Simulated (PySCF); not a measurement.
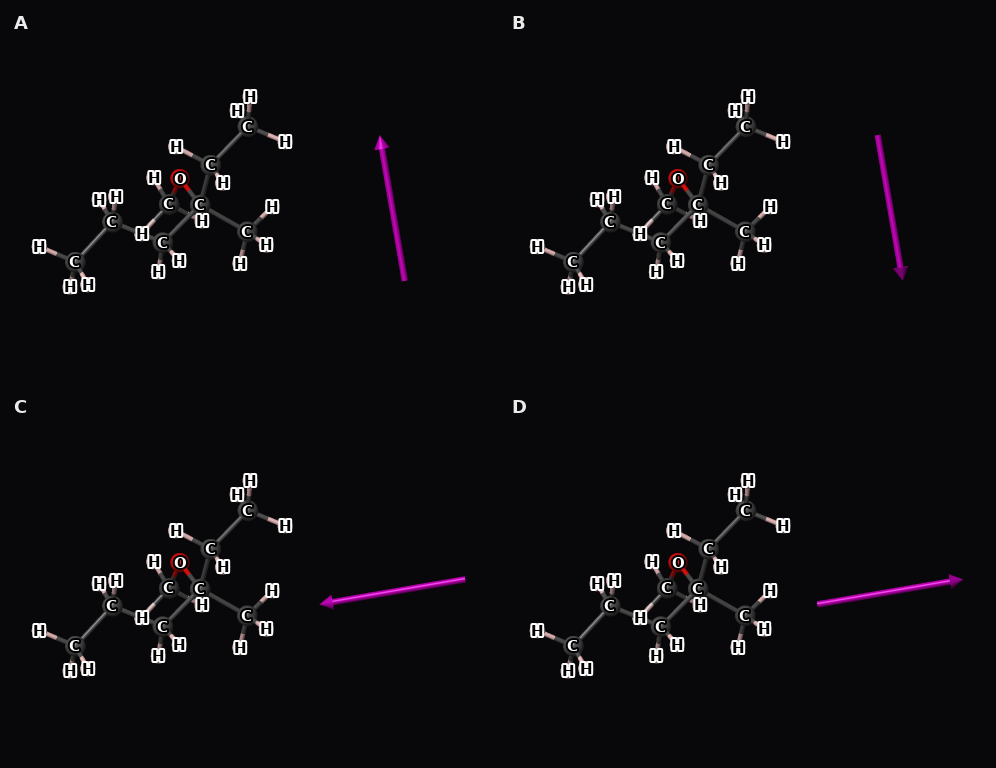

The same molecule four times, each with an arrow. The geometry was computed by an optimisation with PBE0-D3(BJ)/def2-SVP. No frequency run is at hand to confirm it as a minimum. Level of theory: PBE0/pcSseg-1 in benzene (IEF-PCM) (PySCF 2.14.0).

**Which arrow points along the dipole moment, from the negative to the positive end?**

B. The dipole moment is 1.28 D.

The PBE0/pcSseg-1 NMR shielding run behind this (27 atoms in its input) took 43 s (wall time) on one thread of Intel Xeon 6975P-C, with a peak memory of 1.3 GiB. The host was shared, so the time is rough.
